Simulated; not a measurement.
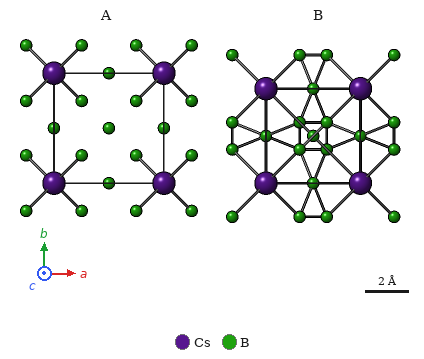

Two geometries of a crystal of CsB$_{7}$ (a generated structure, set up in P-43m) (coarse preliminary run), drawn at one scale. One is the start of a relaxation, the other its converged end. Style: ball-and-stick. Shown: the cell of the calculation, along the c axis.

Computed with DFT PBE, scalar-relativistic, plane waves, PAW. (plane-wave cutoff 420 eV; k-point mesh 4 × 4 × 4; occupations gaussian; smearing width 0.1 eV; no spin polarisation; cell and atoms relaxed; force threshold 0.04 eV/Å; at most 70 steps)

**Which geometry has the lower energy?**

Structure B is the relaxed one. The energy falls by 2077 meV per atom in 7 accepted moves (9 points after the start). Largest force component: 3 eV/Å at the start, 0.014 eV/Å at the end. The pressure goes from −20.10 to 0.14 GPa. The line search rejected the trial step at point 6 of the run, counted from 0. The SCF was repeated once at an unchanged geometry on a basis and grid sized afresh for the cell, which shifted the energy by 1.2 meV per atom at most. The largest moves relative to the cell, 0.80 Å, are those of B atoms. Cs stays in place. Cell: a = b = c 5.169 → 4.441 Å (−14.1 %). Volume −36.6 %. Some distances before and after: B–B 3.617 → 1.803 Å, B–Cs 3.655 → 3.140 Å, B–Cs 2.262 → 2.742 Å, B–B 2.231 → 1.822 Å. New near contacts form: B–B (2.23 → 1.82 Å). The space group stays P-43m (No. 215). Cost: 35 s on 1 thread of Arm Neoverse V1, on a shared host, peak memory 0.34 GiB.
